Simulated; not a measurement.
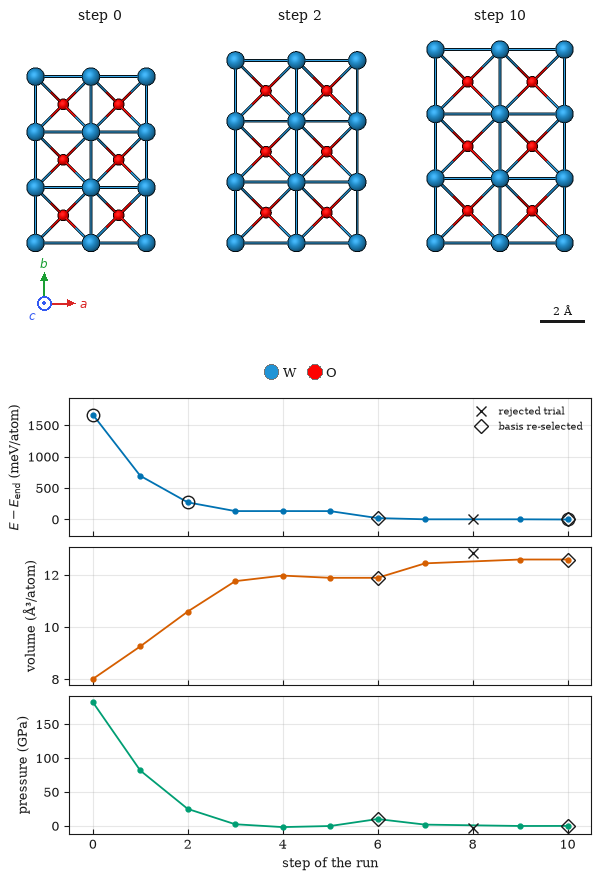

Frames of a relaxation of crystalline WO (built on the CsCl (B2) type) (coarse preliminary run), marked on the history of the run. Style: ball-and-stick. Shown: the cell of the calculation, repeated 2 × 3 × 1 with one cell outlined, along the c axis.

The calculation used DFT PBE+U, scalar-relativistic, plane waves, PAW. Set-up: plane-wave cutoff 420 eV; k-point mesh 8 × 8 × 8; occupations gaussian; smearing width 0.1 eV; U W 6.2 eV; collinear spin; cell and atoms relaxed; force threshold 0.05 eV/Å; at most 80 steps.

Question: Describe the path.

Answer: The atoms keep their places relative to the cell (all moves are under 0.005 Å). The drawn cell changes as follows: a = b = c 2.521 → 2.931 Å (+16.3 %); the volume changes by +57.2 %. Some distances before and after: W–W 2.521 → 2.931 Å, O–W 2.183 → 2.539 Å. The space group stays Pm-3m (No. 221). After 7 accepted moves (10 points after the start) the energy has fallen by 1673 meV per atom. All forces vanish by symmetry, so only the cell relaxes. Pressure: 182.65 GPa at the start and 0.06 GPa at the end. The line search rejected the trial step at point 8 of the run. The SCF was repeated twice at an unchanged geometry on a basis and grid sized afresh for the cell, which shifted the energy by 111 meV per atom at most. The program noted that the starting moments weren't kept. From step 0 to 2: volume +32.3 %, energy −1400 meV per atom. From step 2 to 10: volume +18.8 %, energy −273 meV per atom.

```tsv
step	E − E(0), meV/atom	pressure, GPa	volume, Å³/atom	note
0	0.00	182.65	8.012	
1	-976.86	81.79	9.262	
2	-1399.97	25.14	10.598	
3	-1539.19	2.54	11.764	
4	-1538.97	-1.65	11.978	
5	-1539.72	-0.07	11.892	
6	-1650.90	10.22	11.892	same geometry, new basis
7	-1670.25	1.99	12.447	
8	-1666.77	-3.04	12.842	rejected
9	-1670.45	-0.02	12.594	
10	-1673.31	0.06	12.594	same geometry, new basis
```

Timing: a run of the PBE+U cell relaxation behind this (2 atoms in its input) took 80 s (wall time) on one thread of Intel Xeon at 2.5 GHz (Skylake/Cascade Lake), with a peak memory of 0.35 GiB. Command: `dft run input.yaml --threads 1 --pin off --max-ram 2560MiB --backend cpu --events-out ev --progress --plain --runs-dir out`. The host was shared with other jobs. The program was a development build.
